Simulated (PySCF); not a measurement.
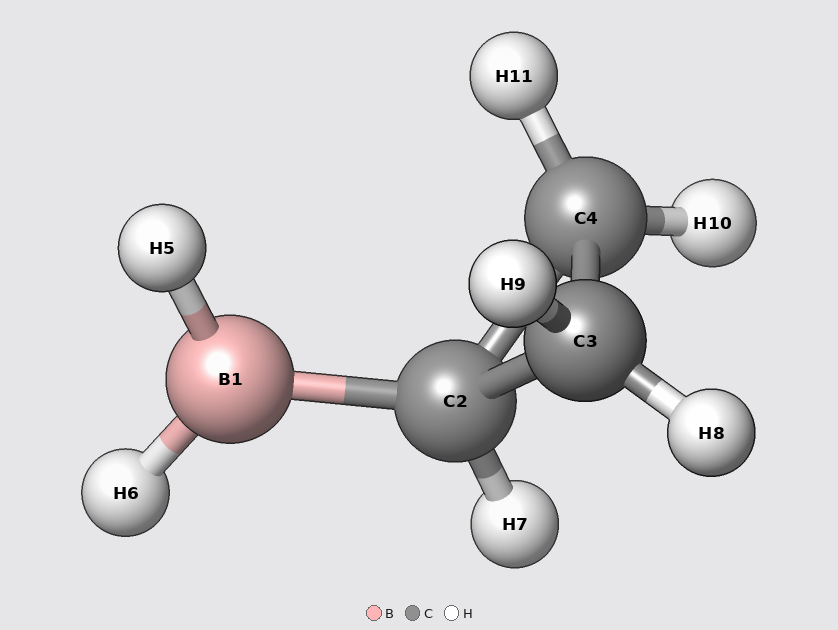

Computed geometry: GFN2-xTB optimisation. No frequency run is at hand to confirm it as a minimum. Method: B3LYP/pcJ-1 indirect spin-spin coupling, non-relativistic, gas phase (PySCF 2.14.0). Isotopes: 11B, 13C, 1H.

Give the spin–spin coupling constants of these pairs, with the number of bonds between them: B1/H6, B1/H7, B1/H10, B1/H11, B1/H9.

| pair | bonds apart | J (Hz) |
| --- | --- | --- |
| B1, H6 | 1 | 128.7 |
| B1, H7 | 2 | −0.7 |
| B1, H10 | 3 | 3.1 |
| B1, H11 | 3 | 5.1 |
| B1, H9 | 3 | 5.1 |

The geometry is semi-empirical. Around B such bond lengths and angles can be off by a tenth of an ångström or more and by several degrees, and values that hang on the shape move with them.

Run time: the B3LYP/pcJ-1 indirect spin-spin coupling run behind this (11 atoms in its input) took 12 s (wall time) on one thread (processor not recorded).
